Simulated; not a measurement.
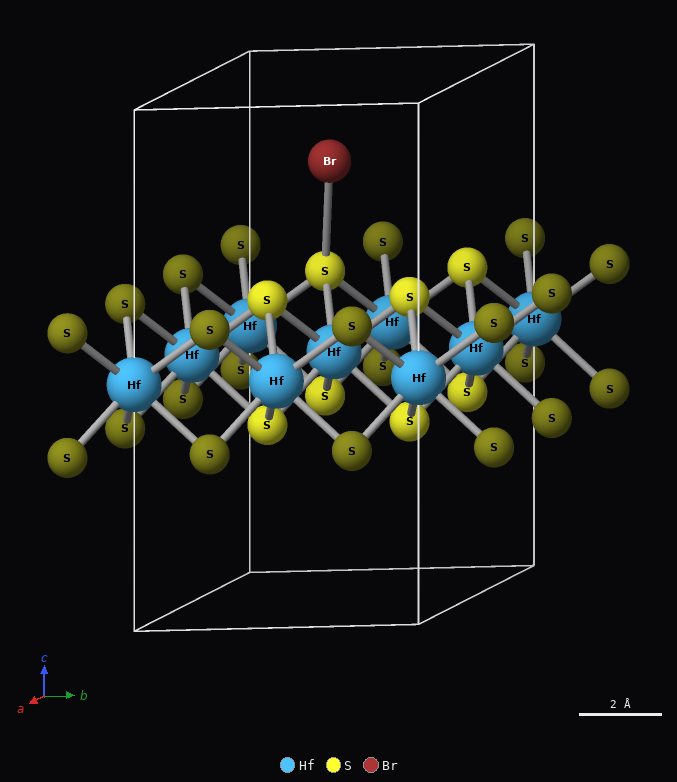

Fig. 1: The structure (ball-and-stick view of the cell of the calculation, with the vacuum cut short, seen slightly off an axis; neighbours outside the cell are drawn fainter). An atom can appear more than once, as a periodic image.

Run report: Hf₄S₈Br, single-point calculation (part 1 of 2)

The run: single-point calculation of Hf₄S₈Br (slab, 13 atoms in the cell). Method and program: DFT PBE+D3(BJ), scalar-relativistic, plane waves, PAW, PAW set soft_1, spin-polarised.

Figures and captions count atoms from 1; the log counts them from 0 in places.

The program's output
```
Engine: dft, aarch64-unknown-linux-gnu
Pseudopotentials: kind: paw
Pseudopotential: Hf, paw, valence charge 26, recommended cutoff 420 eV (normal), [file]
Pseudopotential: S, paw, valence charge 6, recommended cutoff 420 eV (normal), [file]
Pseudopotential: Br, paw, valence charge 7, recommended cutoff 420 eV (normal), [file]
Functional definition: PBE
  parameter kappa = 0.804
  parameter beta = 0.06672455060314922
  exchange = pbe_x(kappa = kappa, mu = beta*pi^2/3)
  correlation = pbe_c(beta = beta)
Crystal: 13 atoms, lattice volume = 860.954 Å³
Basis set: ecut = 420 eV, 16849 PW (Γ), exchange–correlation on 96×96×270 points (8 copies of the dense FFT grid, shifted against one another)
Bands: 96, of which v1, the nominal top of the filled ones, is band 80 counted from 1 (79 counted from 0)
Symmetry: 2 space group operations
k-points: 13 of 36 (time reversal used)
Non-local potential: Hf, projectors of the file, l = 0: 3, l = 1: 2, l = 2: 2, l = 3: 3
Non-local potential: S, projectors of the file, l = 0: 2, l = 1: 2, l = 2: 1
Non-local potential: Br, projectors of the file, l = 0: 2, l = 1: 2, l = 2: 2
PAW form: soft (Blöchl's): semilocal exchange-correlation on the pseudo side does not see the compensation charge
PAW one-centre angular grid: Hf, 590 points (default); XC on 64 Gauss nodes
PAW one-centre angular grid: S, 110 points (default); XC on 64 Gauss nodes
PAW one-centre angular grid: Br, 110 points (default); XC on 64 Gauss nodes
Initial density: superposition of atomic densities (neutral atoms: chi_scale 0, normalization atom)
Starting moments: Σ|m| = 1 μB on 1 of 13 sites
Initial wavefunctions: pseudopotential atomic-orbital guess
Functional: x = pbe(κ = 0.804, μ = 0.2195149727645171), c = pbe(β = 0.06672455060314922)
SCF iter   1: F=—  HF=-72910.124931 eV  |F-HF|=—  |Δ(HF+E_count)|=         —  Δρ=1.57e-2 (↑1.50e-2 ↓1.57e-2)  dr2=1.35e1  dr2_m=6.77e-2  M=1.000 μB ∫|m|=1.015 μB  β_m=1.00  ethr=3.10e-3  p=-0.000 e·Å  D=-1.71e-6 V/Å  ΔV_dip=0.00 eV  dr2_dipole=3.96e-2  V_vac-E_F(+/−)=7.12/7.12 eV  ⟨swp⟩=8.0  Hψ=11073  notcnv=0  defer=26
Mixer restart at iter 1: flushing history
efield: sawtooth ramp at fractional position 0.8310 (placed from the atoms, in the widest stretch of the axis that holds none; the zero of the levels goes with the place), width 0.0400; the density the first Hamiltonian is built on has a dipole p = -0.000 e·Å; the dipole correction subtracts the counter field D = -1.71e-6 V/Å, which shifts the + side's vacuum level by +0.00 eV against the − side's; the planar-averaged density in the ramp window peaks in size at 3.5e-6 e/Å³
preconditioner: auto → Resta (q_TF=auto, 2.059 Å⁻¹)  ε∞=2.6  [insulator: Δε(μ)=0.072 eV  Ē_g=11.156 eV  σ=0.050 eV  W_gap=0.66  n_scr=120 (ndim 8)  ℏωp=14.3 eV  f_vac=0.629  D(μ)=11.66/eV (n_scr^D=52)  ε∞_Penn≈2.6  vacuum switching on, ρ_ref=9.0e-3 e/Å³]
spin=Collinear: Resta preconditioning applied to the charge; magnetization (m = ρ↑ − ρ↓) channel mixes plain (no charge-response kernel on spin).
SCF iter   2: F=—  HF=-72907.435777 eV  |F-HF|=—  |Δ(HF+E_count)|=    2.69e0  Δρ=8.93e-3 (↑8.40e-3 ↓8.93e-3)  dr2=3.15e0  dr2_m=8.09e-3  M=1.000 μB ∫|m|=1.057 μB  β_m=1.00  ethr=3.10e-3  p=-0.094 e·Å  D=-1.98e-2 V/Å  ΔV_dip=0.40 eV  dr2_dipole=4.18e-3  V_vac-E_F(+/−)=7.20/6.80 eV  ⟨swp⟩=3.0  Hψ=4663  notcnv=0  defer=312  κ⁻¹=1.0e0(r=1)
density mixer auto → broyden: gapped, with many states about μ (density of states about μ 0.61 of a free-electron gas's, 120 screened modes)
SCF iter   3: F=—  HF=-72906.797067 eV  |F-HF|=—  |Δ(HF+E_count)|=   6.39e-1  Δρ=4.61e-3 (↑4.61e-3 ↓4.48e-3)  dr2=6.49e-1  dr2_m=5.20e-4  M=1.000 μB ∫|m|=1.092 μB  β_m=1.00  ethr=1.98e-3  p=-0.149 e·Å  D=-3.14e-2 V/Å  ΔV_dip=0.63 eV  dr2_dipole=1.89e-3  V_vac-E_F(+/−)=7.19/6.56 eV  ⟨swp⟩=2.0  Hψ=4141  notcnv=0  defer=312  κ⁻¹=4.6e-2(r=2)
SCF iter   4: F=—  HF=-72906.729157 eV  |F-HF|=—  |Δ(HF+E_count)|=   6.79e-2  Δρ=1.78e-3 (↑1.75e-3 ↓1.78e-3)  dr2=7.71e-2  dr2_m=1.99e-4  M=1.000 μB ∫|m|=1.089 μB  β_m=1.00  ethr=4.08e-4  p=-0.200 e·Å  D=-4.20e-2 V/Å  ΔV_dip=0.85 eV  dr2_dipole=6.84e-4  V_vac-E_F(+/−)=7.12/6.27 eV  ⟨swp⟩=2.5  Hψ=4568  notcnv=0  defer=312  κ⁻¹=3.6e-3(r=3)
SCF iter   5: F=—  HF=-72906.734057 eV  |F-HF|=—  |Δ(HF+E_count)|=         —  Δρ=1.06e-3 (↑1.06e-3 ↓1.05e-3)  dr2=2.58e-2  dr2_m=3.98e-5  M=1.000 μB ∫|m|=1.094 μB  β_m=1.00  ethr=4.85e-5  p=-0.222 e·Å  D=-4.67e-2 V/Å  ΔV_dip=0.94 eV  dr2_dipole=7.39e-8  V_vac-E_F(+/−)=7.15/6.21 eV  ⟨swp⟩=2.2  Hψ=4594  notcnv=0  defer=312  κ⁻¹=3.6e-3(r=3)
SCF iter   6: F=—  HF=-72906.734236 eV  |F-HF|=—  |Δ(HF+E_count)|=   1.80e-4  Δρ=6.24e-4 (↑6.06e-4 ↓6.24e-4)  dr2=9.31e-3  dr2_m=3.04e-5  M=1.000 μB ∫|m|=1.094 μB  β_m=1.00  ethr=1.63e-5  p=-0.227 e·Å  D=-4.78e-2 V/Å  ΔV_dip=0.96 eV  dr2_dipole=2.82e-5  V_vac-E_F(+/−)=7.14/6.18 eV  ⟨swp⟩=1.0  Hψ=2721  notcnv=0  defer=312  κ⁻¹=5.6e-4(r=4)
SCF iter   7: F=—  HF=-72906.735263 eV  |F-HF|=—  |Δ(HF+E_count)|=   1.03e-3  Δρ=1.49e-4 (↑1.49e-4 ↓1.48e-4)  dr2=9.54e-4  dr2_m=1.47e-6  M=1.000 μB ∫|m|=1.095 μB  β_m=1.00  ethr=5.85e-6  p=-0.227 e·Å  D=-4.78e-2 V/Å  ΔV_dip=0.96 eV  dr2_dipole=8.36e-6  V_vac-E_F(+/−)=7.12/6.16 eV  ⟨swp⟩=2.0  Hψ=3641  notcnv=0  defer=312  κ⁻¹=3.5e-5(r=5)
SCF iter   8: F=—  HF=-72906.735568 eV  |F-HF|=—  |Δ(HF+E_count)|=   3.04e-4  Δρ=9.97e-5 (↑8.32e-5 ↓9.97e-5)  dr2=2.94e-4  dr2_m=2.38e-6  M=1.000 μB ∫|m|=1.094 μB  β_m=1.00  ethr=6.00e-7  p=-0.225 e·Å  D=-4.73e-2 V/Å  ΔV_dip=0.95 eV  dr2_dipole=1.54e-7  V_vac-E_F(+/−)=7.11/6.16 eV  ⟨swp⟩=2.0  Hψ=4135  notcnv=0  defer=312  κ⁻¹=4.1e-6(r=6)
SCF iter   9: F=—  HF=-72906.736584 eV  |F-HF|=—  |Δ(HF+E_count)|=   1.02e-3  Δρ=5.02e-5 (↑4.42e-5 ↓5.02e-5)  dr2=1.00e-4  dr2_m=1.72e-6  M=1.000 μB ∫|m|=1.093 μB  β_m=1.00  ethr=1.85e-7  p=-0.225 e·Å  D=-4.72e-2 V/Å  ΔV_dip=0.95 eV  dr2_dipole=1.01e-5  V_vac-E_F(+/−)=7.11/6.16 eV  ⟨swp⟩=2.0  Hψ=4490  notcnv=0  defer=312  κ⁻¹=2.3e-6(r=7)
SCF iter  10: F=—  HF=-72906.736691 eV  |F-HF|=—  |Δ(HF+E_count)|=   1.07e-4  Δρ=3.59e-5 (↑3.59e-5 ↓3.28e-5)  dr2=3.73e-5  dr2_m=6.96e-7  M=1.000 μB ∫|m|=1.093 μB  β_m=1.00  ethr=6.30e-8  p=-0.227 e·Å  D=-4.78e-2 V/Å  ΔV_dip=0.96 eV  dr2_dipole=1.29e-7  V_vac-E_F(+/−)=7.11/6.15 eV  ⟨swp⟩=2.3  Hψ=4148  notcnv=0  defer=312  κ⁻¹=8.6e-7(r=8)
SCF iter  11: F=—  HF=-72906.736691 eV  |F-HF|=—  |Δ(HF+E_count)|=   1.65e-7  Δρ=1.63e-5 (↑1.46e-5 ↓1.63e-5)  dr2=7.14e-6  dr2_m=6.42e-8  M=1.000 μB ∫|m|=1.093 μB  β_m=1.00  ethr=2.35e-8  p=-0.228 e·Å  D=-4.79e-2 V/Å  ΔV_dip=0.96 eV  dr2_dipole=5.60e-12  V_vac-E_F(+/−)=7.11/6.15 eV  ⟨swp⟩=2.0  Hψ=4147  notcnv=0  defer=312  κ⁻¹=1.3e-6(r=8)
SCF iter  12: F=—  HF=-72906.736699 eV  |F-HF|=—  |Δ(HF+E_count)|=   8.57e-6  Δρ=1.26e-5 (↑9.78e-6 ↓1.26e-5)  dr2=8.14e-6  dr2_m=1.37e-7  M=1.000 μB ∫|m|=1.093 μB  β_m=1.00  ethr=4.49e-9  p=-0.228 e·Å  D=-4.78e-2 V/Å  ΔV_dip=0.96 eV  dr2_dipole=6.67e-7  V_vac-E_F(+/−)=7.11/6.15 eV  ⟨swp⟩=2.2  Hψ=4148  notcnv=0  defer=312  κ⁻¹=1.2e-6(r=8)
SCF iter  13: F=—  HF=-72906.736699 eV  |F-HF|=—  |Δ(HF+E_count)|=   2.21e-8  Δρ=4.06e-6 (↑2.80e-6 ↓4.06e-6)  dr2=4.39e-7  dr2_m=3.23e-8  M=1.000 μB ∫|m|=1.093 μB  β_m=1.00  ethr=4.49e-9  p=-0.228 e·Å  D=-4.80e-2 V/Å  ΔV_dip=0.97 eV  dr2_dipole=3.95e-8  V_vac-E_F(+/−)=7.11/6.14 eV  ⟨swp⟩=2.4  Hψ=4171  notcnv=0  defer=312  κ⁻¹=1.6e-5(r=8)
SCF iter  14: F=—  HF=-72906.736700 eV  |F-HF|=—  |Δ(HF+E_count)|=   6.38e-7  Δρ=3.11e-6 (↑1.16e-6 ↓3.11e-6)  dr2=8.31e-8  dr2_m=1.55e-8  M=1.000 μB ∫|m|=1.093 μB  β_m=1.00  ethr=2.76e-10  p=-0.228 e·Å  D=-4.80e-2 V/Å  ΔV_dip=0.97 eV  dr2_dipole=4.36e-11  V_vac-E_F(+/−)=7.11/6.14 eV  ⟨swp⟩=3.0  Hψ=4452  notcnv=0  defer=312  κ⁻¹=6.2e-6(r=8)
SCF iter  15: F=—  HF=-72906.736700 eV  |F-HF|=—  |Δ(HF+E_count)|=   4.85e-8  Δρ=2.77e-6 (↑1.13e-6 ↓2.77e-6)  dr2=8.08e-8  dr2_m=9.13e-9  M=1.000 μB ∫|m|=1.093 μB  β_m=1.00  ethr=5.22e-11  p=-0.228 e·Å  D=-4.80e-2 V/Å  ΔV_dip=0.97 eV  dr2_dipole=4.09e-10  V_vac-E_F(+/−)=7.11/6.14 eV  ⟨swp⟩=2.5  Hψ=4219  notcnv=0  defer=312  κ⁻¹=4.7e-6(r=8)
SCF iter  16: F=—  HF=-72906.736700 eV  |F-HF|=—  |Δ(HF+E_count)|=   4.89e-8  Δρ=2.41e-6 (↑1.16e-6 ↓2.41e-6)  dr2=6.91e-8  dr2_m=5.47e-9  M=1.000 μB ∫|m|=1.093 μB  β_m=1.00  ethr=5.08e-11  p=-0.228 e·Å  D=-4.80e-2 V/Å  ΔV_dip=0.97 eV  dr2_dipole=1.24e-11  V_vac-E_F(+/−)=7.11/6.14 eV  ⟨swp⟩=1.5  Hψ=3325  notcnv=0  defer=312  κ⁻¹=5.7e-6(r=8)
SCF iter  17: F=—  HF=-72906.736700 eV  |F-HF|=—  |Δ(HF+E_count)|=   6.04e-8  Δρ=1.60e-6 (↑1.10e-6 ↓1.60e-6)  dr2=3.80e-8  dr2_m=1.63e-9  M=1.000 μB ∫|m|=1.093 μB  β_m=1.00  ethr=4.34e-11  p=-0.228 e·Å  D=-4.80e-2 V/Å  ΔV_dip=0.97 eV  dr2_dipole=4.15e-11  V_vac-E_F(+/−)=7.11/6.14 eV  ⟨swp⟩=2.5  Hψ=4304  notcnv=0  defer=312  κ⁻¹=1.5e-6(r=8)
SCF iter  18: F=-72906.736700 eV  HF=-72906.736700 eV  |F-HF|=6.75e-9  |Δ(HF+E_count)|=   1.78e-8  Δρ=4.95e-7 (↑4.91e-7 ↓4.95e-7)  dr2=1.16e-8  dr2_m=1.16e-10  M=1.000 μB ∫|m|=1.093 μB  ethr=2.39e-11  p=-0.228 e·Å  D=-4.80e-2 V/Å  ΔV_dip=0.97 eV  dr2_dipole=1.60e-11  V_vac-E_F(+/−)=7.11/6.14 eV  ⟨swp⟩=18.6  Hψ=23541  notcnv=0
SCF 1 converged in 18 iterations: F = -72906.736700 eV  dr2 = 1.16e-8
  greatest PAW one-centre occupation: 0.999 electrons in one spin orbital (limit 2), on the Hf atom at site 3 (counted from 0), in its partial waves of l = 0
```

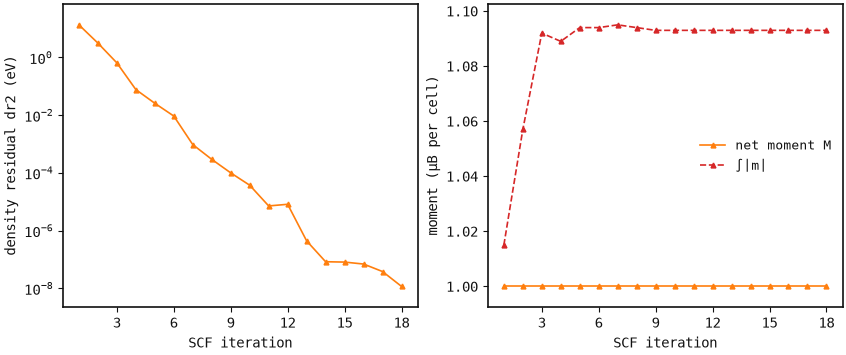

Fig. 2: Convergence of the self-consistent field: density residual dr2 and magnetic moment against the SCF iteration. The residual falls almost steadily, with no more than small rises. The net moment stays at 1.0 μB per cell.

```
WARN: The output density's exchange-correlation potential varies sharply where the density is thin. Do not read a vacuum level from v_tot or v_xc, or from such a field of the output density. On a cell that repeats whose density bears no net charge and no dipole along the vacuum's axis use v_es (v_loc + v_h of the components); under efield.dipole_correction with no amplitude use v_es + v_field, which holds any external_charges[].barrier, or the levels of the report's work_function block, which leave it out; under a non-zero efield.amplitude the vacuum is tilted and has no level; on a cell that repeats and bears such a dipole with no correction it is tilted too, and efield.dipole_correction with no amplitude gives each side of its ramp a level where efield: is served; in a cell that repeats whose density bears a net charge (total_charge, or a fill off its count) it is curved and has none; of a slab under crystal.periodic whose density bears no net charge use v_es, which has a level on each side, short of where the two are joined; of another it falls or rises all the way out and has none; of a slab beside external_charges read slab_vacuum_level instead, which it has where they leave it neutral. The grid or the basis barely resolves most such structure, and the values can differ between equally converged runs; as a rule a tighter scf.convergence.dr2_threshold does not remove it. Where the density itself ripples (under the LDA too) a higher basis.ecutwfc lessens it. The files hold the spikes' plane waves up to the density's cutoff. Files: v_tot_of_output_density and the like, and their columns of v_z.tsv (output.write_potential); v_xc_of_output_density and the like, and their columns of v_comp_z.tsv (output.write_potential_components). Measured: with its Gaussian average of σ = 0.25 Å subtracted twice, the exchange-correlation potential is over 0.1 eV at 3183 of the grid points where the equally averaged density (valence and model cores) is under 1e-3 e/Å³, and 0.852 eV at the most among them, at an averaged density of 2.8e-4 e/Å³. The input density's (outcome.potential() and, of a run that writes arrays, v_tot and v_xc) is over 0.1 eV, so measured, at 3120 points of its own thin density, 0.851 eV at the most. See output.write_potential in the manual, Limitations
this state was not tested for a lower state beside it, because the mixer in use, unlike msr1, does not test its closes by its own steps (another_mixer; see scf.mixing.algorithm and scf.lower_state_search)
SCF converged after 18 iterations
Magnetization: 1.0000 μB (80.0000 up, 79.0000 down)
Absolute magnetization: 1.0825 μB (∫|ρ↑−ρ↓|, with the PAW one-centre terms)
Spin contamination: 0.0046 ħ² per cell (⟨S²⟩ above its minimum at these occupations)
Per-site moments (μB) at R_I (Å): [(0.006647880582448209, 1.057994261065157), (0.006647880582448159, 1.057994261065157), (-0.001265778388103578, 1.0579942610651567), (0.0002583243959686952, 1.0579942610651567), (0.09430504724920716, 1.0579942615736955), (0.0011717427394641524, 1.0579942615736957), (0.0012628432863941086, 1.0579942615736957), (0.0012628432863940077, 1.0579942615736957), (0.05088743431639966, 1.0579942610651567), (0.006051758788955246, 1.0579942610651567), (0.0022944855400051306, 1.057994261065157), (0.0022944855400048713, 1.057994261065157), (0.6608569425561086, 1.3062884499662022)]
Free energy (F): -72906.736700 eV
Harris-Foulkes:  -72906.736700 eV  (|F-HF|=6.75e-9)
Internal energy: -72906.736699 eV  (E = F + TS)
E sigma→0 (E₀):  -72906.736700 eV
Entropy (-TS):   -0.000001 eV (-0.000 meV/atom)
Fermi energy:    -1.611090 eV
Dipole field:    D = -0.047975 V/Å  (p = -0.228261 e·Å, saw-weighted, corrected)
Work function:   Φ+ = 7.1099 eV   Φ− = 6.1437 eV
Levels:          The Fermi level and band energies are counted from a zero that moves with the ramp; work functions are not
--- Per-component energies (eV) ---
  E_band       = -2523.253139
  E_kinetic    = 2597.713929
  E_local      = -142310.092865  (includes V_loc(G=0)·N_el)
  E_nonlocal   = 569.044611
  E_hartree    = 69365.944313
  E_xc         = -1969.998122
  E_vxc        = -1783.826743  (∫ρ·V_xc dr)
  E_paw        = -37971.396800  (= ΣΔE_a)
  E_vpaw       = -318.053452  (= ΣTr[D̂ρ^β])
  E_aug_tail   = 0.000303  (compensation charges beyond the density's cutoff)
  E_efield     = 0.005475  (sawtooth field / dipole correction)
  E_vefield    = -9.896316  (∫n·V_field dr)
  E_ewald      = 36815.067909
  E_disp       = -3.025452  (pairwise vdW)
  E_smearing   = -0.000001  (= −TS)
  E_closure    = 0.000000  (closes the sum)
  Σ components = -72906.736700   (vs F -72906.736700, Δ=0.00e0)
```

Cost: the PBE+D3(BJ) single point behind this (13 atoms in its input) took 6.8 min of wall time on 2 threads of Arm Neoverse N1, with a peak memory of 2.1 GiB. Launch command: `dft run input.yaml --threads 2 --pin off --max-ram 6144MiB --backend cpu --events-out ev --progress --plain --runs-dir out`. The host was shared, so the time is rough. The program was a development build.
